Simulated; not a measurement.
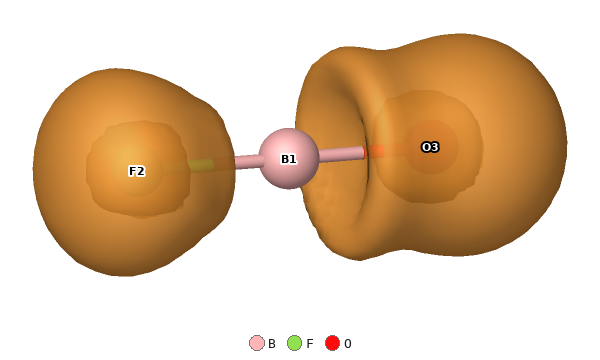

Figure 1: BFO (SMILES O=BF). Isosurface of the ELF at 0.75 (orange), seen from one side. Only the valence region is drawn (cores and ρ < 0.01 e/Å³ removed).

Geometry: PBE0-D3(BJ)/def2-SVP.

The calculation used an electronic-structure code, isolated molecule in a Gaussian basis; Kohn-Sham density functional theory, functional PBE0.

**Identify the bonds, lone pairs and shells in this picture.**

The surface consists of one region on F in which the atom's valence shell and bonds are merged and one region on O in which the atom's valence shell and bonds are merged.

Values along some short contacts:
B–O (1.21 Å): the ELF peaks at about 0.80 between the atoms; a short, strongly polar bond. B–F (1.28 Å): the ELF peaks at about 0.85 between the atoms (a polar covalent bond).

The run behind this (3 atoms in its input) needed 1.4 s (wall time) on one thread of Intel Xeon Platinum 8488C (Sapphire Rapids). The host was shared with other jobs. The program was a development build.
